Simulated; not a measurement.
Atomic rutherfordium (Rf); electrons: [Rn] 5f14 6d2 7s2 (high spin). Computed with the in-house radial solver: scalar-relativistic Kohn-Sham, PBE, spin-polarised, spherical densities, point nucleus.

Wanted: the electron density ρ(r) on a logarithmic scale.

The density falls from 6.6×10⁶ electrons/bohr³ at the inner end (r = 0.00048 bohr) to 0.001 at r = 4.97 bohr, a common measure of the size of an atom or ion. The steps in the slope mark the shells; the radial density has its minima at 0.014, 0.062, 0.17 and 0.48 bohr.

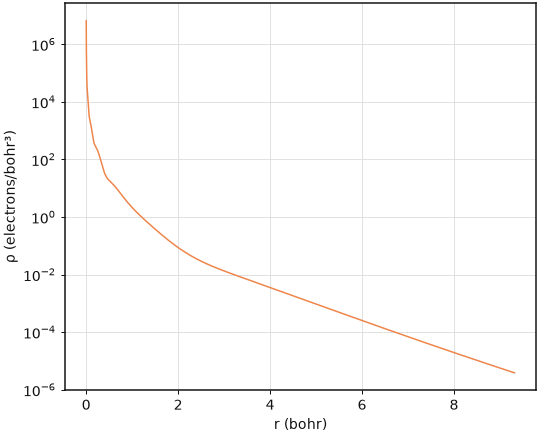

Time and hardware: the run behind this took 0.58 s on one thread (processor not recorded).
